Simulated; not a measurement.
# Thickness series of a ZrN/ZnO/HfB2 junction, part 5 of 6

How fast does the current through ZrN/ZnO/HfB2 fall with each added layer? The lower electrode is ZrN rock salt(111), the upper one HfB2 AlB2(0001); the barrier is ZnO wurtzite(0001) (whole bilayers). In the first transport cell, after relaxation, the nearest pair of electrode and barrier is Zr–O at 2.08 Å, along the normal, at the lower face and B–Zn at 2.78 Å, at a slant, at the upper one. All share a net of side 3.271 Å, which strains the lower electrode by +0.6 %, the upper one by +3.8 % and the barrier by -0.6 %, against typed lattice constants near PBE's. The first steps treat the bulk electrodes alone.

PBE DFT, plane waves, PAW files (the session's first sound run).

So far, transmission at the Fermi level (a spin, zone mean): step 5 (the open system: T(E)) 0.0299; step 6 (conductance, atomic planes in the barrier 4, gap between the electrodes 7.58 Å) 0.0134; step 7 (conductance, 46 atoms) 0.0220.

### 8. Conductance, atomic planes in the barrier 12, gap between the electrodes 18.33 Å

Level of this step: PBE DFT, plane waves, PAW files; ballistic transmission by layer matching between semi-infinite leads.

System of this step: ZrN/ZnO/HfB2. The cell holds 50 atoms: 8 Zr, 7 N, 6 O, 6 Zn, 16 B and 7 Hf. Cell: a = 3.271 Å, b = 3.271 Å, c = 74.456 Å, α = 90.0°, β = 90.0°, γ = 120.0°. Regions: left electrode, 15 atoms (8 Zr and 7 N); barrier, 12 atoms (6 O and 6 Zn); right electrode, 23 atoms (16 B and 7 Hf). Vacuum lies along c.

Barrier layers are added or taken out in the middle, and the relaxed faces stay.

Input file input.yaml:

```yaml
crystal:
  lattice:
    - [3.271, 0.0, 0.0]
    - [-1.6355, 2.8327690958, 0.0]
    - [0.0, 0.0, 74.4561582249]
  atoms:
    - { symbol: Zr, position: [0.33333333, 0.66666667, 0.0940150575] }
    - { symbol: "N", position: [0.66666667, 0.33333333, 0.1117315301] }
    - { symbol: Zr, position: [0.0, 0.0, 0.1294480027] }
    - { symbol: "N", position: [0.33333333, 0.66666667, 0.1471644753] }
    - { symbol: Zr, position: [0.66666667, 0.33333333, 0.1648809479] }
    - { symbol: "N", position: [0.0, 0.0, 0.1825974205] }
    - { symbol: Zr, position: [0.33333333, 0.66666667, 0.200313893] }
    - { symbol: "N", position: [0.66666667, 0.33333333, 0.2180303656] }
    - { symbol: Zr, position: [0.0, 0.0, 0.2357468382] }
    - { symbol: "N", position: [0.33333333, 0.66666667, 0.2534633108] }
    - { symbol: Zr, position: [0.66666667, 0.33333333, 0.2711797834] }
    - { symbol: "N", position: [0.0, 0.0, 0.288896256] }
    - { symbol: Zr, position: [0.33333333, 0.66666667, 0.3066127286] }
    - { symbol: "N", position: [0.66666667, 0.33333333, 0.3243292011] }
    - { symbol: Zr, position: [0.0, 0.0, 0.3395109725] }
    - { symbol: O, position: [0.0, 0.0, 0.3674346525] }
    - { symbol: Zn, position: [0.33333333, 0.66666667, 0.3771179437] }
    - { symbol: O, position: [0.33333333, 0.66666667, 0.403132917] }
    - { symbol: Zn, position: [0.0, 0.0, 0.4131010183] }
    - { symbol: O, position: [0.0, 0.0, 0.4392436255] }
    - { symbol: Zn, position: [0.33333333, 0.66666667, 0.4490996274] }
    - { symbol: O, position: [0.33333333, 0.66666667, 0.4753167802] }
    - { symbol: Zn, position: [0.0, 0.0, 0.4852848815] }
    - { symbol: O, position: [0.0, 0.0, 0.5114274888] }
    - { symbol: Zn, position: [0.33333333, 0.66666667, 0.5212834907] }
    - { symbol: O, position: [0.33333333, 0.66666667, 0.5475006435] }
    - { symbol: Zn, position: [0.0, 0.0, 0.5582162425] }
    - { symbol: B, position: [0.33333333, 0.66666667, 0.5858550744] }
    - { symbol: B, position: [0.66666667, 0.33333333, 0.5856413391] }
    - { symbol: Hf, position: [0.0, 0.0, 0.6079550479] }
    - { symbol: B, position: [0.33333333, 0.66666667, 0.6308804244] }
    - { symbol: B, position: [0.66666667, 0.33333333, 0.6308804244] }
    - { symbol: Hf, position: [0.0, 0.0, 0.6538058009] }
    - { symbol: B, position: [0.33333333, 0.66666667, 0.6767311774] }
    - { symbol: B, position: [0.66666667, 0.33333333, 0.6767311774] }
    - { symbol: Hf, position: [0.0, 0.0, 0.6996565539] }
    - { symbol: B, position: [0.33333333, 0.66666667, 0.7225819304] }
    - { symbol: B, position: [0.66666667, 0.33333333, 0.7225819304] }
    - { symbol: Hf, position: [0.0, 0.0, 0.7455073069] }
    - { symbol: B, position: [0.33333333, 0.66666667, 0.7684326834] }
    - { symbol: B, position: [0.66666667, 0.33333333, 0.7684326834] }
    - { symbol: Hf, position: [0.0, 0.0, 0.7913580599] }
    - { symbol: B, position: [0.33333333, 0.66666667, 0.8142834364] }
    - { symbol: B, position: [0.66666667, 0.33333333, 0.8142834364] }
    - { symbol: Hf, position: [0.0, 0.0, 0.8372088129] }
    - { symbol: B, position: [0.33333333, 0.66666667, 0.8601341894] }
    - { symbol: B, position: [0.66666667, 0.33333333, 0.8601341894] }
    - { symbol: Hf, position: [0.0, 0.0, 0.883059566] }
    - { symbol: B, position: [0.33333333, 0.66666667, 0.9059849425] }
    - { symbol: B, position: [0.66666667, 0.33333333, 0.9059849425] }
kpoints:
  mp_grid: { grid: [12, 12, 1] }
scf:
  occupations: { method: fermi_dirac, width: 0.1 }
  max_iter: 150
hamiltonian:
  xc: pbe
output:
  transmission:
    kmesh: [30, 30]
    e_range: [-0.26, 0.27]
    de: 0.0375
    leads: [[6, 8], [38, 41]]
```

The run is started by

```console
$ dft run input.yaml --threads 4 --pin off --max-ram 10240MiB --backend cpu --events-out ev --progress --plain --runs-dir out
```

Numbers of over 12 decimals in the logs are rounded to 6 here.

Output:

```text
[...]
Crystal: 50 atoms, lattice volume = 689.910 Å³
Basis set: ecut = 420 eV, 13749 PW (Γ)
Bands: 285, of which v1, the nominal top of the filled ones, is band 235 counted from 1 (234 counted from 0)
Symmetry: 6 space group operations
[...]
k-points: 19 of 144 (time reversal used)
[...]
channels       : 1.393333e0 a spin
[...]
slowest decay  : 0.2927 /Å at (0.3333, 0.3333)
[...]
filled         : 110.5 meV under the level at which it is neutral
    channels       : 2.766667e-1 a spin
[...]
slowest decay  : 0.0312 /Å at (0.3333, 0.1667)
  junction   : crystal 0 to crystal 1, 17.40 to 53.65 Å
    transmission   : 2.076876e-2 a spin
[...]
resistance     : 7.4758e-2 Ω µm² beyond half of each lead's own
[key lines of the parts left out:]
SCF converged after 12 iterations
Free energy (F): -172064.369355 eV
Fermi energy:    12.036859 eV
```

Run time: 5.9 min. Hardware: 4 threads of Arm Neoverse V2, shared host; peak memory 5.5 GiB.

One spin. Table of transmission, zone mean by energy, zero at the Fermi level:

```tsv
energy (eV)	transmission, zone mean
-0.260	0.00744
-0.223	0.00825
-0.185	0.00787
-0.147	0.0158
-0.110	0.0151
-0.072	0.0126
-0.035	0.0113
0.003	0.0208
0.040	0.0166
0.077	0.0149
0.115	0.0126
0.152	0.0102
0.190	0.00933
0.228	0.0104
0.265	0.00931
```

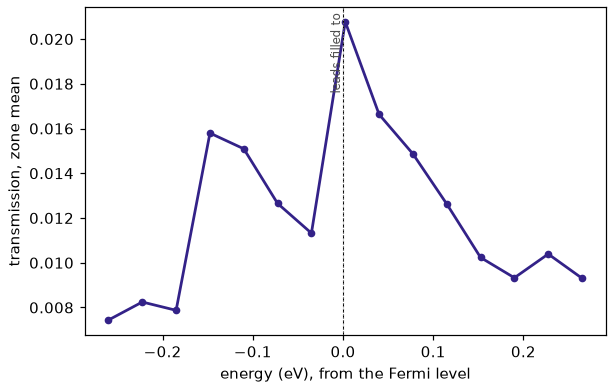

Transmission, zone mean against energy.

G = 1.3e13 S/m² (1/G = 0.0774 Ω µm²), 0.70 times the step before of this kind, a change inside the error estimates. The largest error estimate is 82 %, from the leads' potential steps. In the worse lead the potential repeats within 43 meV, which the program flags as too much for a lead, so G carries that doubt.

### 9. Comparing the runs

Times are for 4 threads of Arm Neoverse V2, shared host. The runs compared:

```tsv
no.	gap between the electrodes (Å)	junction conductance (S/m²)	resistance-area product beyond the leads (Ω um²)	time	memory (GiB)
1	7.58	1.18e13	0.08184	4.1 min	4.2
2	12.96	1.84e13	0.05172	5 min	4.8
3	18.33	1.29e13	0.07476	5.9 min	5.5
```

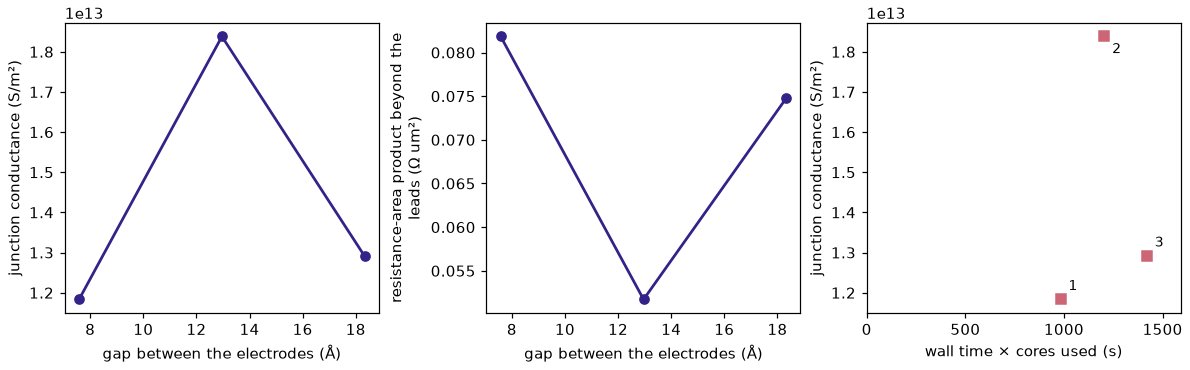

The series as plots; the last panel sets the first result against cost, with the runs numbered as in the table.

The runs together. Table of transmission, zone mean by energy, zero at the Fermi level:

```tsv
energy (eV)	7.58	12.96	18.33
-0.260	0.0109	0.00507	0.00744
-0.223	0.0122	0.00769	0.00825
-0.185	0.0154	0.0118	0.00787
-0.147	0.0147	0.0133	0.0158
-0.110	0.0145	0.0211	0.0151
-0.072	0.0158	0.0174	0.0126
-0.035	0.0115	0.0171	0.0113
0.003	0.0134	0.0220	0.0208
0.040	0.0152	0.0269	0.0166
0.077	0.0168	0.0304	0.0149
0.115	0.0173	0.0308	0.0126
0.152	0.0172	0.0288	0.0102
0.190	0.0182	0.0284	0.00933
0.228	0.0213	0.0294	0.0104
0.265	0.0194	0.0320	0.00931
```

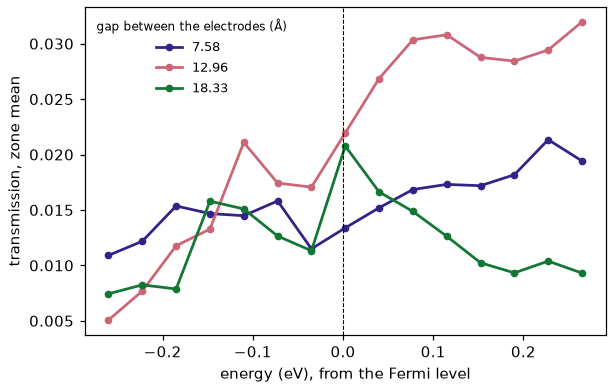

Transmission, zone mean against energy.

### 10. Decay with thickness

This step: Fit of the logarithm of the conductance against the barrier's thickness, from PBE DFT, plane waves, PAW files.

No new run: the logarithm is fitted against the thickness.

This step gave:

```yaml
decay_constant_of_the_conductance: -0.01 Å⁻¹
r_m_s_misfit_of_ln_g: 0.19
```

From the end points alone, β = ln(1.18e+13 / 1.29e+13) / 10.75 Å = -0.09 / 10.75 Å = -0.01 Å⁻¹. One end point carries an error estimate of 82 %; a factor of 1.8 on it would move β by 0.06 Å⁻¹.

### 11. A repeat with changed settings, 46 atoms

This step: PBE DFT, plane waves, PAW files; ballistic transmission by layer matching between semi-infinite leads; changed: output.transmission.kmesh = [9, 9].

System of this step: ZrN/ZnO/HfB2. The cell holds 46 atoms: 8 Zr, 7 N, 4 O, 4 Zn, 16 B and 7 Hf. Its edges and angles: a = 3.271 Å, b = 3.271 Å, c = 69.082 Å, α = 90.0°, β = 90.0°, γ = 120.0°. Regions: left electrode, 15 atoms (8 Zr and 7 N); barrier, 8 atoms (4 O and 4 Zn); right electrode, 23 atoms (16 B and 7 Hf). Vacuum lies along c.

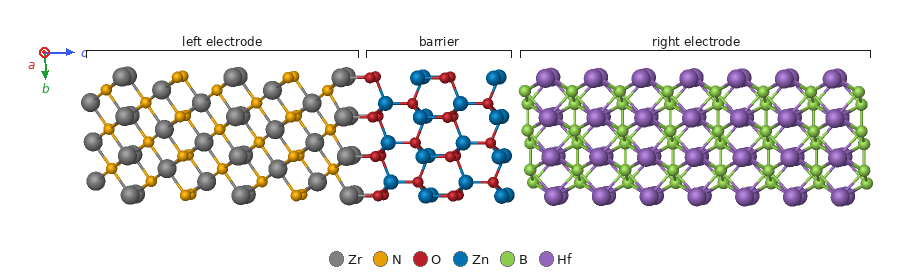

The cell of this step (zirconium grey, nitrogen orange, oxygen red, zinc blue, boron green, hafnium purple). Bonds to atoms that aren't drawn are left out. 1×3×1 cells are drawn. Some periodic images of atoms are drawn too.

It is meant to test whether the mesh across the current is converged. Where the input is shown as a difference, that is against the step before, not the twin.

Input file input.yaml:

```yaml
crystal:
  lattice:
    - [3.271, 0.0, 0.0]
    - [-1.6355, 2.8327690958, 0.0]
    - [0.0, 0.0, 69.0816250788]
  atoms:
    - { symbol: Zr, position: [0.33333333, 0.66666667, 0.1013294055] }
    - { symbol: "N", position: [0.66666667, 0.33333333, 0.1204242152] }
    - { symbol: Zr, position: [0.0, 0.0, 0.1395190249] }
    - { symbol: "N", position: [0.33333333, 0.66666667, 0.1586138347] }
    - { symbol: Zr, position: [0.66666667, 0.33333333, 0.1777086444] }
    - { symbol: "N", position: [0.0, 0.0, 0.1968034541] }
    - { symbol: Zr, position: [0.33333333, 0.66666667, 0.2158982638] }
    - { symbol: "N", position: [0.66666667, 0.33333333, 0.2349930735] }
    - { symbol: Zr, position: [0.0, 0.0, 0.2540878832] }
    - { symbol: "N", position: [0.33333333, 0.66666667, 0.273182693] }
    - { symbol: Zr, position: [0.66666667, 0.33333333, 0.2922775027] }
    - { symbol: "N", position: [0.0, 0.0, 0.3113723124] }
    - { symbol: Zr, position: [0.33333333, 0.66666667, 0.3304671221] }
    - { symbol: "N", position: [0.66666667, 0.33333333, 0.3495619318] }
    - { symbol: Zr, position: [0.0, 0.0, 0.3659248412] }
    - { symbol: O, position: [0.0, 0.0, 0.3960209765] }
    - { symbol: Zn, position: [0.33333333, 0.66666667, 0.4064576254] }
    - { symbol: O, position: [0.33333333, 0.66666667, 0.434496557] }
    - { symbol: Zn, position: [0.0, 0.0, 0.4452401741] }
    - { symbol: O, position: [0.0, 0.0, 0.4734166697] }
    - { symbol: Zn, position: [0.33333333, 0.66666667, 0.484039466] }
    - { symbol: O, position: [0.33333333, 0.66666667, 0.5122963068] }
    - { symbol: Zn, position: [0.0, 0.0, 0.5238455767] }
    - { symbol: B, position: [0.33333333, 0.66666667, 0.5536347028] }
    - { symbol: B, position: [0.66666667, 0.33333333, 0.5534043389] }
    - { symbol: Hf, position: [0.0, 0.0, 0.5774540487] }
    - { symbol: B, position: [0.33333333, 0.66666667, 0.6021630138] }
    - { symbol: B, position: [0.66666667, 0.33333333, 0.6021630138] }
    - { symbol: Hf, position: [0.0, 0.0, 0.6268719788] }
    - { symbol: B, position: [0.33333333, 0.66666667, 0.6515809439] }
    - { symbol: B, position: [0.66666667, 0.33333333, 0.6515809439] }
    - { symbol: Hf, position: [0.0, 0.0, 0.676289909] }
    - { symbol: B, position: [0.33333333, 0.66666667, 0.700998874] }
    - { symbol: B, position: [0.66666667, 0.33333333, 0.700998874] }
    - { symbol: Hf, position: [0.0, 0.0, 0.7257078391] }
    - { symbol: B, position: [0.33333333, 0.66666667, 0.7504168041] }
    - { symbol: B, position: [0.66666667, 0.33333333, 0.7504168041] }
    - { symbol: Hf, position: [0.0, 0.0, 0.7751257692] }
    - { symbol: B, position: [0.33333333, 0.66666667, 0.7998347343] }
    - { symbol: B, position: [0.66666667, 0.33333333, 0.7998347343] }
    - { symbol: Hf, position: [0.0, 0.0, 0.8245436993] }
    - { symbol: B, position: [0.33333333, 0.66666667, 0.8492526644] }
    - { symbol: B, position: [0.66666667, 0.33333333, 0.8492526644] }
    - { symbol: Hf, position: [0.0, 0.0, 0.8739616294] }
    - { symbol: B, position: [0.33333333, 0.66666667, 0.8986705945] }
    - { symbol: B, position: [0.66666667, 0.33333333, 0.8986705945] }
kpoints:
  mp_grid: { grid: [12, 12, 1] }
scf:
  occupations: { method: fermi_dirac, width: 0.1 }
  max_iter: 150
hamiltonian:
  xc: pbe
output:
  transmission:
    kmesh: [9, 9]
    e_range: [-2, 3]
    de: 0.1
    leads: [[6, 8], [34, 37]]
  dos: { projected: true, e_range: [-6, 5], de: 0.05 }
  write_potential: true
  write_density: true
  volumetric_format: npy
```

Output:

```text
[...]
Crystal: 46 atoms, lattice volume = 640.109 Å³
Basis set: ecut = 420 eV, 12735 PW (Γ)
Bands: 263, of which v1, the nominal top of the filled ones, is band 217 counted from 1 (216 counted from 0)
Symmetry: 6 space group operations
[...]
k-points: 19 of 144 (time reversal used)
[...]
SCF iter   1: F=—  HF=-164291.240087 eV  |F-HF|=—  |Δ(HF+E_count)|=         —  Δρ=9.85e-3  dr2=7.44e1  ethr=1.77e-3  ⟨swp⟩=8.3  Hψ=22713  notcnv=0  defer=73
[...]
SCF iter  12: F=-164290.716604 eV  HF=-164290.716604 eV  |F-HF|=5.71e-8  |Δ(HF+E_count)|=   1.14e-8  Δρ=1.59e-6  dr2=7.35e-8  ethr=2.31e-11  ⟨swp⟩=20.9  Hψ=22115  notcnv=0
SCF 1 converged in 12 iterations: F = -164290.716604 eV  dr2 = 7.35e-8
[...]
transmission: 70 of 684 steps passed
transmission: 139 of 684 steps passed
[...]
transmission: 684 of 684 steps passed
[...]
SCF converged after 12 iterations
Free energy (F): -164290.716604 eV
[...]
Internal energy: -164290.333010 eV  (E = F + TS)
E sigma→0 (E₀):  -164290.524807 eV
Entropy (-TS):   -0.383594 eV (-8.339 meV/atom)
Fermi energy:    12.372462 eV
[...]
--- Band table (eV; the first three rows and the last of 19) ---
  k-point 0: bands = [... 213 lower, 12.2412, 12.2563, 12.2963, 12.2963, 12.3804, 12.5505, 12.6058, 12.6058, ... 42 higher]
  k-point 1: bands = [... 213 lower, 12.2359, 12.3813, 12.4013, 12.4996, 12.5436, 12.6163, 12.6445, 12.8276, ... 42 higher]
  k-point 2: bands = [... 213 lower, 11.8060, 12.0119, 12.4526, 12.4792, 12.6264, 12.7219, 12.8428, 12.8681, ... 42 higher]
  k-point 18: bands = [... 213 lower, 12.3265, 12.5133, 12.7431, 12.7431, 12.8813, 12.9685, 13.0485, 13.1715, ... 42 higher]
--- Transmission ---
  basis      : 85 plane waves across, 57 finite elements along
  points     : 12, standing for a mesh of 9 x 9
[...]
channels       : 1.370370e0 a spin
[...]
slowest decay  : 0.2934 /Å at (0.3333, 0.3333)
[...]
channels       : 3.333333e-1 a spin
[...]
slowest decay  : 0.0612 /Å at (0.3333, 0.2222)
  junction   : crystal 0 to crystal 1, 17.40 to 48.58 Å
    transmission   : 1.126264e-2 a spin
[...]
```

It took 4.7 min on 4 threads; peak memory 5.7 GiB; 18 min of CPU time.

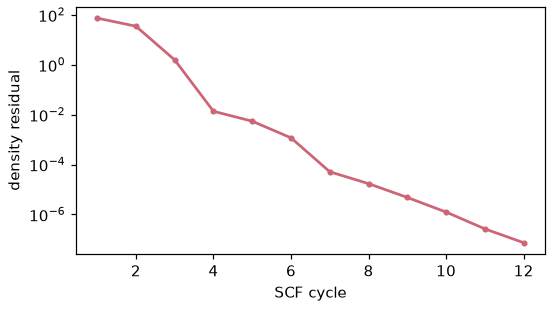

Residual by cycle in this run.

The run finished with changed settings (output.transmission.kmesh = [9, 9]); it serves as a test.

The transmission at the Fermi level, both spins, is 0.0225 against 0.0597 in the twin: a change of -62 %.

The two runs compared:

```tsv
quantity	this run	sound run	difference
transmission at the Fermi level (a spin, zone mean)	0.011263	0.029850	-0.0186
channels of the lower lead	1.3704	1.375	-0.00463
channels of the upper lead	0.33333	0.27083	0.0625
```

One result that differs is the transmission at the Fermi level (a spin, zone mean), 0.0113 against 0.0299.

(Part 5 of 6 ends here.)

[Logs are printed without paths, hosts, clocks, repeated set-up lines and the standing remarks that a program may print on its own settings, such as how far it seeks lower states.]

[Hosts, paths, dates, database ids (printed as entryN), source tags and the programs' standing remarks are cut or masked in the printed files.]
